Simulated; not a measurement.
# TaC/GaN/TaC: predicting the current at a higher bias

How it was computed: unnamed code, plane waves with PAW datasets, PBE. The lower electrode is TaC (rock salt 001), the upper TaC (rock salt 001) and the barrier 5 atomic planes of GaN (zinc blende 001), 9.9 Å between the electrodes' last planes; the interfaces come from a short slab relaxed first (with D3(BJ) where the barrier is layered). Density and potential are solved under bias with the ions held; a positive bias raises the lower lead's Fermi level. The zero-bias conductance is G₀ = 5.86e13 S/m². The mesh check is the change of the current on every other mesh point.

What is known so far:

```
V (V)  J (ampere/m²)  J / G₀V  mesh check (%)  lead misfit (meV)
−0.30       −1.54e13   0.8729               2                 13
+0.30        1.69e13   0.9631               2                 13
```

Task: Write J = G₀V (1 + aV + bV²), the first terms of a series in the bias, fix a and b from the two rows, and predict J at +1 V.

Working: The odd part gives a = (0.9631 − 0.8729) / (2 × 0.3) = 0.150 V⁻¹, and the even part b = ((0.9631 + 0.8729) / 2 − 1) / 0.3² = −0.911 V⁻². At 1 V the bracket is 1 + (0.150) + (−0.911) = 0.239, so J = 1.40e13 ampere/m².

**The withheld run.** The run gave 4.85e13 ampere/m² (J / G₀V = 0.827), with a mesh check of 0 %. The prediction is 0.289 times that, too low by a factor of 3.5. A simple tunnel barrier gives b > 0; here it is negative. Whether higher terms of the series or mesh errors of the fitted rows make the miss wasn't traced.

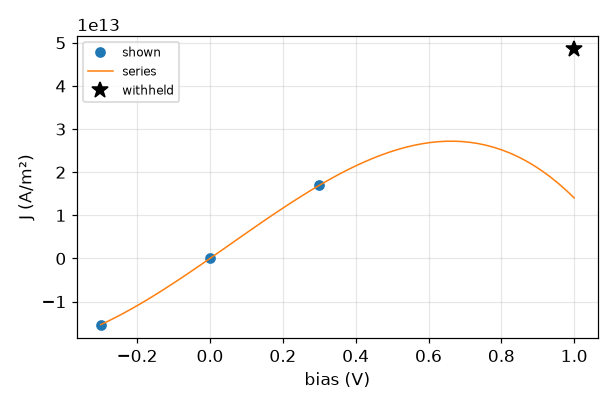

Series and withheld point.

Caveats: The interfaces are ideal, one cell wide, strained to a common net and relaxed from one registry with their symmetry kept. No spin-orbit coupling, phonons, disorder or image charges enter. The rows shown are chosen by tests on error estimates (under 100 to 120 %), lead steps (under 150 meV, though the program warns over 25), intact interfaces and, for fits, a steady trend in the rows shown; the data set holds 87 series of this kind, and not all pass.

Wall times of the underlying runs (PBE, cutoff 420 eV), all on 4 threads of Arm Neoverse V1, shared host:

| run | formula | atoms | k-mesh | wall time |
| --- | --- | --- | --- | --- |
| cell relaxation | TaC | 4 | 10×10×7 | 5.2 s |
| relaxation of atoms | Ta8Ga5C8N4 | 25 | 8×8×1 | 5.1 min |
| SCF and current under bias | Ta24Ga3C24N2 | 53 | 8×8×1 | 2 h |

[Logs are printed without paths, hosts, clocks, repeated set-up lines and the standing remarks that a program may print on its own settings, such as how far it seeks lower states.]
